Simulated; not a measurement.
# Zr2TaGe2: a trial structure relaxed, part 2 of 4

Aim: relax a trial structure of Zr2TaGe2 and see where it ends.

DFT PBE, scalar-relativistic, plane waves, PAW. The steps go on from the part before.

## 3. A loose first relaxation

input.yaml

```yaml
crystal:
  lattice:
    - [3.57557274, 0.0, 0.0]
    - [-1.78778637, 3.09653683, 0.0]
    - [0.0, 0.0, 8.75292086]
  atoms:
    - { symbol: Zr, position: [0.66666667, 0.33333333, 0.28371633] }
    - { symbol: Zr, position: [0.66666667, 0.33333333, 0.71628367] }
    - { symbol: Ta, position: [0.0, 0.0, 0.5] }
    - { symbol: Ge, position: [0.66666667, 0.33333333, 0.5] }
    - { symbol: Ge, position: [0.66666667, 0.33333333, 0.0] }
basis:
  ecutwfc: 420
kpoints:
  mp_grid: { grid: [6, 6, 2] }
hamiltonian:
  xc: pbe
scf:
  occupations: { method: gaussian, width: 0.1 }
  lower_state_search: "off"
output:
  forces: true
  stress: true
  eigenvalues: true
relax:
  adjacent_minimum: "off"
  f_tol: 0.04
  max_steps: 70
  cell: { stress_tol: 0.4 }
```

Launch:

```console
dft run input.yaml --threads 1 --pin off --max-ram 2560MiB --backend cpu --events-out ev --progress --plain --runs-dir out
```

What it wrote:

```text
Warning: RAYON_NUM_THREADS=1 ignored (pool sized by the plan → 1); use --threads N
Engine: dft, x86_64-unknown-linux-gnu
Pseudopotentials: kind: paw
Pseudopotential: Zr, paw, valence charge 12, recommended cutoff 420 eV (normal), Zr.paw
Pseudopotential: Ta, paw, valence charge 13, recommended cutoff 420 eV (normal), Ta.paw
Pseudopotential: Ge, paw, valence charge 14, recommended cutoff 420 eV (normal), Ge.paw
Functional definition: PBE
  parameter kappa = 0.804
  parameter beta = 0.06672455060314922
  exchange = pbe_x(kappa = kappa, mu = beta*pi^2/3)
  correlation = pbe_c(beta = beta)
Crystal: 5 atoms, lattice volume = 96.911 Å³
Basis set: ecut = 420 eV, 1835 PW (Γ), exchange–correlation on 48×48×120 points (8 copies of the dense FFT grid, shifted against one another)
Bands: 39, of which v1, the nominal top of the filled ones, is band 33 counted from 1 (32 counted from 0)
Symmetry: 12 space group operations
Space group: P-6m2 (ITA 187), of the structure as read, at distance tolerance 4.6e-5 Å
k-points: 14 of 72 (time reversal used)
Non-local potential: Zr, projectors of the file, l = 0: 3, l = 1: 2, l = 2: 2, l = 3: 2
Non-local potential: Ta, projectors of the file, l = 0: 3, l = 1: 2, l = 2: 2, l = 3: 1
Non-local potential: Ge, projectors of the file, l = 0: 2, l = 1: 2, l = 2: 3, l = 3: 1
PAW form: soft (Blöchl's): semilocal exchange-correlation on the pseudo side does not see the compensation charge
PAW one-centre angular grid: Zr, 590 points (default); XC on 64 Gauss nodes
PAW one-centre angular grid: Ta, 590 points (default); XC on 64 Gauss nodes
PAW one-centre angular grid: Ge, 590 points (default); XC on 64 Gauss nodes
Initial density: superposition of atomic densities (neutral atoms: chi_scale 0, normalization atom), corrected by the library's trained network
Initial wavefunctions: pseudopotential atomic-orbital guess
Functional: x = pbe(κ = 0.804, μ = 0.2195149727645171), c = pbe(β = 0.06672455060314922)
SCF iter   1: F=—  HF=-26868.875904 eV  |F-HF|=—  |Δ(HF+E_count)|=         —  Δρ=1.13e-2  dr2=9.12e-2  ethr=1.77e-3  ⟨swp⟩=5.9  Hψ=1984  notcnv=0
preconditioner: auto → Kerker (q_TF=auto, 2.553 Å⁻¹)  [metal: Δε(μ)=0.050 eV  Ē_g=5.342 eV  σ=0.100 eV  W_gap=0.26  n_scr=36 (ndim 8)  ℏωp=17.3 eV  f_vac=0.000  D(μ)=4.35/eV (n_scr^D=36)]
SCF iter   2: F=—  HF=-26868.865016 eV  |F-HF|=—  |Δ(HF+E_count)|=   1.09e-2  Δρ=6.55e-3  dr2=3.42e-2  ethr=1.40e-4  ⟨swp⟩=2.0  Hψ=971  notcnv=0  defer=4
SCF iter   3: F=—  HF=-26868.864655 eV  |F-HF|=—  |Δ(HF+E_count)|=   3.61e-4  Δρ=2.48e-3  dr2=9.97e-3  ethr=5.26e-5  ⟨swp⟩=2.4  Hψ=843  notcnv=0  defer=4
SCF iter   4: F=—  HF=-26868.862885 eV  |F-HF|=—  |Δ(HF+E_count)|=   1.77e-3  Δρ=9.29e-4  dr2=2.33e-3  ethr=1.53e-5  ⟨swp⟩=2.0  Hψ=831  notcnv=0  defer=4
SCF iter   5: F=—  HF=-26868.862594 eV  |F-HF|=—  |Δ(HF+E_count)|=   2.91e-4  Δρ=2.54e-4  dr2=1.85e-4  ethr=3.58e-6  ⟨swp⟩=2.2  Hψ=680  notcnv=0  defer=4
SCF iter   6: F=—  HF=-26868.862581 eV  |F-HF|=—  |Δ(HF+E_count)|=   1.31e-5  Δρ=1.03e-4  dr2=1.38e-5  ethr=2.85e-7  ⟨swp⟩=2.0  Hψ=744  notcnv=0  defer=4
SCF iter   7: F=—  HF=-26868.862523 eV  |F-HF|=—  |Δ(HF+E_count)|=   5.77e-5  Δρ=4.70e-5  dr2=5.36e-6  ethr=2.12e-8  ⟨swp⟩=2.0  Hψ=750  notcnv=0  defer=4
SCF iter   8: F=—  HF=-26868.862522 eV  |F-HF|=—  |Δ(HF+E_count)|=   1.15e-6  Δρ=1.70e-5  dr2=6.63e-7  ethr=8.25e-9  ⟨swp⟩=2.0  Hψ=677  notcnv=0  defer=4
SCF iter   9: F=-26868.862522 eV  HF=-26868.862522 eV  |F-HF|=6.63e-8  |Δ(HF+E_count)|=   8.08e-9  Δρ=5.22e-6  dr2=9.30e-8  ethr=1.54e-10  ⟨swp⟩=7.5  Hψ=2485  notcnv=0
SCF 1 converged in 9 iterations: F = -26868.862522 eV  dr2 = 9.30e-8
relax step   1: F+E_penalty+E_count = -26868.86252223 eV  Δ(F+E_penalty+E_count) = +0.000e0 eV  max|allowed force component| = 2.113e1 eV/Å  Δτ_max = 0.0000 Å  P = +94.923 GPa  Ω = 96.911 Å³  (9 SCF iters, dr2 threshold 1.00e-7 eV, accepted)
Crystal: 5 atoms, lattice volume = 106.536 Å³
Basis set: ecut = 420 eV, 2071 PW (Γ), exchange–correlation on 48×48×120 points (8 copies of the dense FFT grid, shifted against one another)
Initial density: handed on by an earlier stage of this run
Initial wavefunctions: those handed on with the density
SCF iter   1: F=—  HF=-26880.062115 eV  |F-HF|=—  |Δ(HF+E_count)|=         —  Δρ=4.77e-2  dr2=2.74e1  ethr=3.10e-3  ⟨swp⟩=7.6  Hψ=2346  notcnv=0
preconditioner: auto → Kerker (q_TF=auto, 2.513 Å⁻¹)  [metal: Δε(μ)=0.014 eV  Ē_g=4.889 eV  σ=0.100 eV  W_gap=0.08  n_scr=36 (ndim 8)  ℏωp=16.5 eV  f_vac=0.000  D(μ)=9.38/eV (n_scr^D=112)]
SCF iter   2: F=—  HF=-26878.905871 eV  |F-HF|=—  |Δ(HF+E_count)|=    1.16e0  Δρ=2.71e-2  dr2=9.76e0  ethr=3.10e-3  ⟨swp⟩=2.1  Hψ=721  notcnv=0  defer=17
SCF iter   3: F=—  HF=-26878.249004 eV  |F-HF|=—  |Δ(HF+E_count)|=   6.57e-1  Δρ=9.20e-3  dr2=5.54e-1  ethr=3.10e-3  ⟨swp⟩=2.8  Hψ=797  notcnv=0  defer=17
SCF iter   4: F=—  HF=-26878.174044 eV  |F-HF|=—  |Δ(HF+E_count)|=   7.50e-2  Δρ=4.02e-3  dr2=7.80e-2  ethr=8.53e-4  ⟨swp⟩=2.3  Hψ=1022  notcnv=0  defer=16
SCF iter   5: F=—  HF=-26878.163599 eV  |F-HF|=—  |Δ(HF+E_count)|=   1.04e-2  Δρ=1.67e-3  dr2=5.41e-3  ethr=1.20e-4  ⟨swp⟩=2.0  Hψ=797  notcnv=0  defer=16
SCF iter   6: F=—  HF=-26878.163015 eV  |F-HF|=—  |Δ(HF+E_count)|=   5.84e-4  Δρ=5.46e-4  dr2=7.67e-4  ethr=8.33e-6  ⟨swp⟩=2.0  Hψ=798  notcnv=0  defer=16
SCF iter   7: F=—  HF=-26878.163049 eV  |F-HF|=—  |Δ(HF+E_count)|=   3.48e-5  Δρ=2.65e-4  dr2=7.61e-5  ethr=1.18e-6  ⟨swp⟩=2.0  Hψ=800  notcnv=0  defer=16
SCF iter   8: F=—  HF=-26878.162919 eV  |F-HF|=—  |Δ(HF+E_count)|=   1.30e-4  Δρ=9.08e-5  dr2=9.70e-6  ethr=1.17e-7  ⟨swp⟩=2.0  Hψ=912  notcnv=0  defer=16
SCF iter   9: F=—  HF=-26878.162919 eV  |F-HF|=—  |Δ(HF+E_count)|=   1.56e-8  Δρ=2.08e-5  dr2=1.18e-6  ethr=1.49e-8  ⟨swp⟩=2.0  Hψ=817  notcnv=0  defer=16
SCF iter  10: F=-26878.162919 eV  HF=-26878.162919 eV  |F-HF|=1.50e-8  |Δ(HF+E_count)|=   3.63e-8  Δρ=4.61e-6  dr2=4.27e-8  ethr=7.69e-10  ⟨swp⟩=11.5  Hψ=2239  notcnv=0
SCF 2 converged in 10 iterations: F = -26878.162919 eV  dr2 = 4.27e-8
relax step   2: F+E_penalty+E_count = -26878.16291917 eV  Δ(F+E_penalty+E_count) = -9.300e0 eV  max|allowed force component| = 4.687e0 eV/Å  Δτ_max = 0.1824 Å  P = +50.941 GPa  Ω = 106.536 Å³  energy of the carried Pulay correction = -4.474e-3 eV  (10 SCF iters, dr2 threshold 5.00e-7 eV, accepted)
Crystal: 5 atoms, lattice volume = 122.186 Å³
Basis set: ecut = 420 eV, 2385 PW (Γ), exchange–correlation on 48×48×120 points (8 copies of the dense FFT grid, shifted against one another)
SCF iter   1: F=—  HF=-26882.384721 eV  |F-HF|=—  |Δ(HF+E_count)|=         —  Δρ=2.38e-2  dr2=8.02e0  ethr=3.10e-3  ⟨swp⟩=7.3  Hψ=1942  notcnv=0
preconditioner: auto → Kerker (q_TF=auto, 2.456 Å⁻¹)  [metal: Δε(μ)=0.059 eV  Ē_g=4.523 eV  σ=0.100 eV  W_gap=0.32  n_scr=36 (ndim 8)  ℏωp=15.4 eV  f_vac=0.000  D(μ)=9.10/eV (n_scr^D=94)]
SCF iter   2: F=—  HF=-26882.037780 eV  |F-HF|=—  |Δ(HF+E_count)|=   3.47e-1  Δρ=1.27e-2  dr2=2.55e0  ethr=3.10e-3  ⟨swp⟩=1.3  Hψ=663  notcnv=0  defer=3
SCF iter   3: F=—  HF=-26881.876718 eV  |F-HF|=—  |Δ(HF+E_count)|=   1.61e-1  Δρ=3.30e-3  dr2=6.21e-2  ethr=3.10e-3  ⟨swp⟩=2.1  Hψ=620  notcnv=0  defer=3
SCF iter   4: F=—  HF=-26881.869492 eV  |F-HF|=—  |Δ(HF+E_count)|=   7.23e-3  Δρ=1.65e-3  dr2=9.58e-3  ethr=9.56e-5  ⟨swp⟩=2.2  Hψ=883  notcnv=0  defer=15
SCF iter   5: F=—  HF=-26881.867654 eV  |F-HF|=—  |Δ(HF+E_count)|=   1.84e-3  Δρ=7.30e-4  dr2=1.20e-3  ethr=1.47e-5  ⟨swp⟩=2.0  Hψ=800  notcnv=0  defer=15
SCF iter   6: F=—  HF=-26881.867628 eV  |F-HF|=—  |Δ(HF+E_count)|=   2.64e-5  Δρ=2.27e-4  dr2=1.55e-4  ethr=1.84e-6  ⟨swp⟩=2.0  Hψ=654  notcnv=0  defer=15
SCF iter   7: F=—  HF=-26881.867758 eV  |F-HF|=—  |Δ(HF+E_count)|=   1.30e-4  Δρ=5.28e-5  dr2=5.01e-6  ethr=2.39e-7  ⟨swp⟩=2.0  Hψ=744  notcnv=0  defer=15
SCF iter   8: F=—  HF=-26881.867759 eV  |F-HF|=—  |Δ(HF+E_count)|=   1.19e-6  Δρ=3.68e-5  dr2=1.27e-6  ethr=7.69e-10  ⟨swp⟩=10.2  Hψ=2571  notcnv=0
SCF iter   9: F=-26881.867758 eV  HF=-26881.867758 eV  |F-HF|=5.50e-9  |Δ(HF+E_count)|=   1.45e-6  Δρ=8.32e-6  dr2=1.03e-7  ethr=7.69e-10  ⟨swp⟩=5.0  Hψ=2113  notcnv=0
SCF 3 converged in 9 iterations: F = -26881.867758 eV  dr2 = 1.03e-7
relax step   3: F+E_penalty+E_count = -26881.86775767 eV  Δ(F+E_penalty+E_count) = -3.705e0 eV  max|allowed force component| = 2.023e0 eV/Å  Δτ_max = 0.0242 Å  P = +24.666 GPa  Ω = 122.186 Å³  energy of the carried Pulay correction = -1.091e-2 eV  (9 SCF iters, dr2 threshold 5.00e-7 eV, accepted)
[... 13 lines left out ...]
relax step   4: F+E_penalty+E_count = -26883.44043661 eV  Δ(F+E_penalty+E_count) = -1.573e0 eV  max|allowed force component| = 6.852e-1 eV/Å  Δτ_max = 0.0134 Å  P = +9.838 GPa  Ω = 136.181 Å³  energy of the carried Pulay correction = -1.595e-2 eV  (9 SCF iters, dr2 threshold 5.00e-7 eV, accepted)
[... 13 lines left out ...]
relax step   5: F+E_penalty+E_count = -26883.85272273 eV  Δ(F+E_penalty+E_count) = -4.123e-1 eV  max|allowed force component| = 5.441e-2 eV/Å  Δτ_max = 0.0039 Å  P = -1.087 GPa  Ω = 151.931 Å³  energy of the carried Pulay correction = -2.096e-2 eV  (9 SCF iters, dr2 threshold 5.00e-7 eV, accepted)
[... 11 lines left out ...]
relax step   6: F+E_penalty+E_count = -26883.86026594 eV  Δ(F+E_penalty+E_count) = -7.543e-3 eV  max|allowed force component| = 6.685e-2 eV/Å  Δτ_max = 0.0113 Å  P = +0.063 GPa  Ω = 149.778 Å³  energy of the carried Pulay correction = -2.032e-2 eV  (6 SCF iters, dr2 threshold 5.00e-7 eV, accepted)
[... 11 lines left out ...]
relax step   7: F+E_penalty+E_count = -26883.86062075 eV  Δ(F+E_penalty+E_count) = -3.548e-4 eV  max|allowed force component| = 7.793e-4 eV/Å  Δτ_max = 0.0046 Å  P = -0.001 GPa  Ω = 149.942 Å³  energy of the carried Pulay correction = -2.037e-2 eV  (7 SCF iters, dr2 threshold 2.79e-7 eV, accepted)
[... 15 lines left out ...]
relax step   8: F+E_penalty+E_count = -26884.02612829 eV  Δ(F+E_penalty+E_count) = -1.655e-1 eV  max|allowed force component| = 1.189e-2 eV/Å  Δτ_max = 0.0000 Å  P = +1.704 GPa  Ω = 149.942 Å³  stress off target by 2.31e0 GPa  SCF on the basis re-selected at this cell (its energy is not comparable with the rows above)  (10 SCF iters)
[... 13 lines left out ...]
relax step   9: F+E_penalty+E_count = -26884.04535975 eV  Δ(F+E_penalty+E_count) = -1.923e-2 eV  max|allowed force component| = 8.274e-3 eV/Å  Δτ_max = 0.0056 Å  P = +0.277 GPa  Ω = 153.080 Å³  energy of the carried Pulay correction = -4.642e-4 eV  (7 SCF iters, dr2 threshold 5.00e-7 eV, accepted)
iter 1 solved again at ethr=1.56e-7 eV; its pass at ethr=3.10e-3 eV (dr2=1.01e-4 eV) is discarded
SCF iter   1: F=—  HF=-26884.039919 eV  |F-HF|=—  |Δ(HF+E_count)|=         —  Δρ=5.31e-4  dr2=1.77e-5  ethr=1.56e-7  ⟨swp⟩=3.2  Hψ=3697  notcnv=0
preconditioner: auto → Kerker (q_TF=auto, 2.365 Å⁻¹)  [metal: Δε(μ)=0.025 eV  Ē_g=3.911 eV  σ=0.100 eV  W_gap=0.14  n_scr=36 (ndim 8)  ℏωp=13.8 eV  f_vac=0.000  D(μ)=12.56/eV (n_scr^D=150)]
SCF iter   2: F=—  HF=-26884.044350 eV  |F-HF|=—  |Δ(HF+E_count)|=   4.43e-3  Δρ=2.69e-4  dr2=2.55e-6  ethr=2.72e-8  ⟨swp⟩=2.0  Hψ=678  notcnv=0
SCF iter   3: F=—  HF=-26884.045674 eV  |F-HF|=—  |Δ(HF+E_count)|=   1.32e-3  Δρ=7.44e-5  dr2=7.21e-7  ethr=3.93e-9  ⟨swp⟩=2.0  Hψ=674  notcnv=0
SCF iter   4: F=—  HF=-26884.045764 eV  |F-HF|=—  |Δ(HF+E_count)|=   9.09e-5  Δρ=2.92e-5  dr2=3.30e-7  ethr=1.11e-9  ⟨swp⟩=1.1  Hψ=548  notcnv=0
SCF iter   5: F=—  HF=-26884.045780 eV  |F-HF|=—  |Δ(HF+E_count)|=   1.54e-5  Δρ=6.41e-6  dr2=9.21e-8  ethr=5.08e-10  ⟨swp⟩=1.9  Hψ=602  notcnv=0
SCF iter   6: F=—  HF=-26884.045781 eV  |F-HF|=—  |Δ(HF+E_count)|=   6.48e-7  Δρ=1.21e-6  dr2=1.36e-8  ethr=1.42e-10  ⟨swp⟩=2.0  Hψ=574  notcnv=0
SCF iter   7: F=-26884.045781 eV  HF=-26884.045781 eV  |F-HF|=8.91e-10  |Δ(HF+E_count)|=   6.35e-9  Δρ=3.93e-7  dr2=6.89e-10  ethr=4.92e-12  ⟨swp⟩=2.9  Hψ=1840  notcnv=0
SCF 10 converged in 7 iterations: F = -26884.045781 eV  dr2 = 6.89e-10
relax step  10: F+E_penalty+E_count = -26884.04578054 eV  Δ(F+E_penalty+E_count) = -4.208e-4 eV  max|allowed force component| = 8.312e-3 eV/Å  Δτ_max = 0.0000 Å  P = +0.274 GPa  Ω = 153.080 Å³  stress off target by 2.84e-1 GPa  SCF on the basis re-selected at this cell (its energy is not comparable with the rows above)  (7 SCF iters)
basis re-selected at this cell: Δ(F+E_penalty+E_count) = -4.208e-4 eV, ΔP = -0.002 GPa vs the last step (what re-selecting the basis moved, of the pressure what is left beyond the Pulay correction that the steps carried, after the strain that the cell walked since its last selection, with what the two solves' SCF thresholds leave and, on support functions, any second-order correction that the steps lacked; it is no measure of the basis error at this ecutwfc). This SCF's stress stands 2.84e-1 GPa from its target on what of the cell is left free (relax.cell.stress_tol is 4.00e-1 GPa) and its largest allowed force component is 8.31e-3 eV/Å (relax.f_tol is 4.00e-2 eV/Å): within both
SCF converged after 7 iterations
Free energy (F): -26884.045781 eV
Harris-Foulkes:  -26884.045781 eV  (|F-HF|=8.91e-10)
Internal energy: -26883.982912 eV  (E = F + TS)
E sigma→0 (E₀):  -26884.014346 eV
Entropy (-TS):   -0.062868 eV (-12.574 meV/atom)
Fermi energy:    7.807367 eV
--- Per-component energies (eV) ---
  E_band       = -899.013260
  E_kinetic    = 1244.502791
  E_local      = -9365.564708  (includes V_loc(G=0)·N_el)
  E_nonlocal   = 1010.372029
  E_hartree    = 3904.885921
  E_xc         = -686.593198
  E_vxc        = -706.245160  (∫ρ·V_xc dr)
  E_paw        = -18340.054338  (= ΣΔE_a)
  E_vpaw       = -891.851302  (= ΣTr[D̂ρ^β])
  E_aug_tail   = 0.000731  (compensation charges beyond the density's cutoff)
  E_ewald      = -4651.532141
  E_smearing   = -0.062868  (= −TS)
  E_closure    = -0.000000  (closes the sum)
  Σ components = -26884.045781   (vs F -26884.045781, Δ=0.00e0)
--- Forces (eV/Å), atoms counted from 1 ---
  atom   1  Zr    -0.00000000     0.00000000     0.00831238
  atom   2  Zr    -0.00000000     0.00000000    -0.00831238
  atom   3  Ta    -0.00000000     0.00000000    -0.00000000
  atom   4  Ge     0.00000000    -0.00000000     0.00000000
  atom   5  Ge    -0.00000000     0.00000000    -0.00000000
  max |Σ_I F_I| component: 2.01e-16 eV/Å
--- Stress (GPa, compression-positive) ---
        0.284318      -0.000000       0.000000
       -0.000000       0.284318       0.000000
        0.000000       0.000000       0.254048
  P = ⅓ Tr σ = 0.2742 GPa (2.742 kbar)
--- Band table (eV; the first three rows and the last of 14) ---
  k-point 0: bands = ["-60.0241", "-41.6749", "-41.6745", "-26.7231", "-26.7231", "-26.3491", "-19.6886", "-19.6886", "-19.6867", "-19.6867", "-19.6211", "-19.5706", "-16.3413", "-16.3413", "-16.1657", "-16.1657", "-16.1181", "-15.8841", "-15.8780", "-15.8780", "-15.8511", "-15.8511", "-2.1149", "-0.0785", "4.0971", "4.7909", "4.7909", "5.4654", "6.6043", "7.0208", "7.8201", "7.8201", "8.6460", "8.6460", "9.0282", "9.0282", "9.0530", "9.0530", "9.0663"]
  k-point 1: bands = ["-60.0241", "-41.6748", "-41.6746", "-26.7231", "-26.7231", "-26.3491", "-19.6882", "-19.6882", "-19.6871", "-19.6871", "-19.6079", "-19.5842", "-16.3413", "-16.3413", "-16.1657", "-16.1657", "-16.1149", "-15.8869", "-15.8780", "-15.8780", "-15.8512", "-15.8512", "-2.0909", "-0.1671", "4.7939", "4.7939", "4.8420", "5.0297", "6.3998", "6.6095", "7.7725", "7.7725", "8.6808", "8.6808", "8.7342", "8.7342", "9.1736", "9.7766", "9.7766"]
  k-point 2: bands = ["-60.0239", "-41.6742", "-41.6738", "-26.7308", "-26.7233", "-26.3486", "-19.7009", "-19.6993", "-19.6918", "-19.6898", "-19.6192", "-19.5695", "-16.3413", "-16.3405", "-16.1660", "-16.1658", "-16.1177", "-15.9001", "-15.8852", "-15.8708", "-15.8515", "-15.8501", "-1.8335", "0.0954", "4.2311", "4.3779", "5.1025", "5.9045", "6.7432", "6.9640", "7.7952", "7.8240", "7.8647", "8.4829", "8.7647", "8.8062", "9.0131", "9.1365", "9.6151"]
  k-point 13: bands = ["-60.0233", "-41.6716", "-41.6713", "-26.7484", "-26.7331", "-26.3468", "-19.7234", "-19.7229", "-19.7224", "-19.7219", "-19.5991", "-19.5792", "-16.3395", "-16.3395", "-16.1666", "-16.1666", "-16.1130", "-15.9262", "-15.9252", "-15.8644", "-15.8538", "-15.8454", "-0.5817", "0.7477", "4.2155", "5.0737", "5.4177", "6.4158", "6.6449", "6.8626", "6.8710", "7.2879", "7.5874", "7.7730", "8.6168", "8.6647", "9.1414", "9.6281", "9.8926"]
--- Relaxed structure (8 steps of the walk, 8 accepted, 2 SCFs on fresh bases) ---
  F+E_penalty+E_count = -26884.04578054 eV   max|allowed force component| = 8.312e-3 eV/Å   (the final SCF, on the basis selected at the relaxed cell)
  cell:  # Å, volume = 153.0800 Å³
    - [4.105146794042224, -6.396609843032725e-33, 0.0]
    - [-2.052573397021112, 3.55516140990481, 1.9850223150758596e-17]
    - [0.0, 5.611024248867697e-17, 10.488912415845004]
  atoms:
    - { symbol: Zr, position: [0.6666666666666666, 0.33333333333333326, 0.2580124277883893] }
    - { symbol: Zr, position: [0.6666666666666666, 0.33333333333333326, 0.7419875722116105] }
    - { symbol: Ta, position: [2.6645352409024022e-17, -1.480297360652338e-17, 0.49999999999999994] }
    - { symbol: Ge, position: [0.6666666666666666, 0.33333333333333326, 0.49999999999999994] }
    - { symbol: Ge, position: [0.6666666666666666, 0.33333333333333326, -2.8888949165808538e-34] }
```

Wall time 86 s (1 thread of AMD EPYC (Zen 3), shared host); peak memory 0.45 GiB.

The steps of the relaxation:

| step | energy from step 1 (eV/cell) | largest force component (eV/Å) | pressure (GPa) | volume (Å³) |
| --- | --- | --- | --- | --- |
| 1 | 0.0000 | 21.1303 | 94.92 | 96.91 |
| 2 | -9.3004 | 4.6866 | 50.94 | 106.54 |
| 3 | -13.0052 | 2.0233 | 24.67 | 122.19 |
| 4 | -14.5779 | 0.6852 | 9.84 | 136.18 |
| 5 | -14.9902 | 0.0544 | -1.09 | 151.93 |
| 6 | -14.9977 | 0.0669 | 0.06 | 149.78 |
| 7 | -14.9981 | 0.0008 | 0.00 | 149.94 |
| 8 | -15.1636 | 0.0119 | 1.70 | 149.94 |
| 9 | -15.1828 | 0.0083 | 0.28 | 153.08 |
| 10 | -15.1833 | 0.0083 | 0.27 | 153.08 |

Step 1 is the start. Steps 8, 10 each repeat the geometry before them on a plane-wave basis chosen anew, so the energy can jump there without any move.

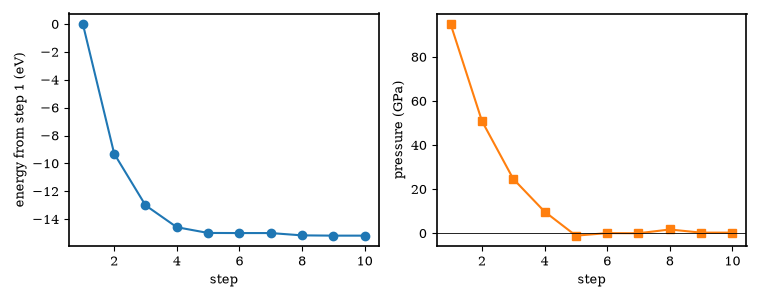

Energy and pressure along the relaxation.

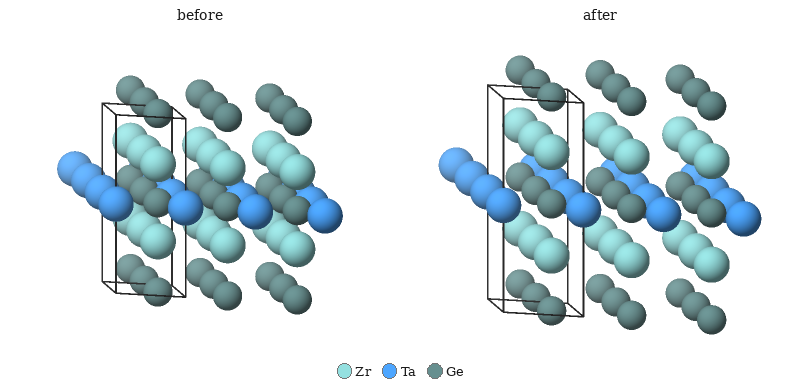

The structure before (left) and after (right) the relaxation, drawn at the same scale.

|  | before | after | change |
| --- | --- | --- | --- |
| a (Å) | 3.576 | 4.105 | +14.8 % |
| b (Å) | 3.576 | 4.105 | +14.8 % |
| c (Å) | 8.753 | 10.489 | +19.8 % |
| volume (Å³/atom) | 19.38 | 30.62 | +58.0 % |
| shortest distance (Å) | 1.893 | 2.370 | +25.2 % |
| space group (0.01 Å) | P-6m2 | P-6m2 | same |

The run keeps the 12 symmetry operations of the start, so it could not have lowered the symmetry.

(Continued in part 3 of 4.)
